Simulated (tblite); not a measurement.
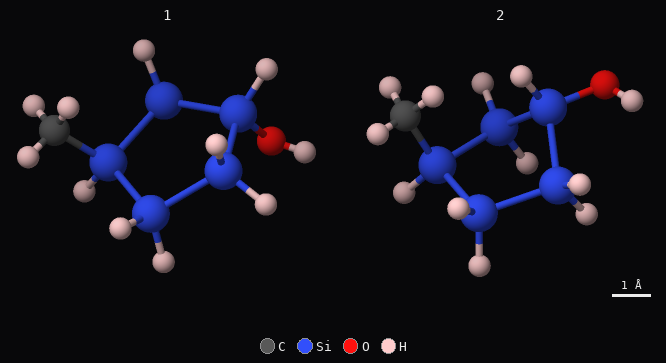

Two geometries of CH12OSi5, drawn at one scale. One is the start of a relaxation, the other its converged end. A ball-and-stick model, seen at a tilt.

Level of theory: GFN2-xTB geometry optimisation, gas phase in tblite. 

**Which geometry has the lower energy?**

Structure 1 is the relaxed one. An H atom moves most after the best rigid fit: 2.25 Å. Largest moves by element: H 2.25 Å, O 1.78 Å, Si 0.79 Å, C 0.63 Å. Some distances before and after: Si–Si 2.226 → 2.349 Å, Si–Si 2.245 → 2.337 Å, O–Si 1.697 → 1.643 Å, H–O 0.998 → 0.953 Å. Among the angles between lasting bonds that change: O–Si–Si 113.0° → 99.9°, Si–O–H 110.9° → 122.3°, H–Si–H 114.1° → 103.0°. Among other motions, torsion angles change about Si–Si by about 80°, Si–Si by about 75°, Si–Si by about 45°. After 152 geometry steps the energy has fallen by 100.2 kJ/mol.

Time and hardware: the GFN2-xTB geometry optimisation behind this (19 atoms in its input) took 1.9 s of wall time on one thread of Arm Neoverse V1, with a peak memory of 0.18 GiB. The host was shared with other jobs, which can slow a run.
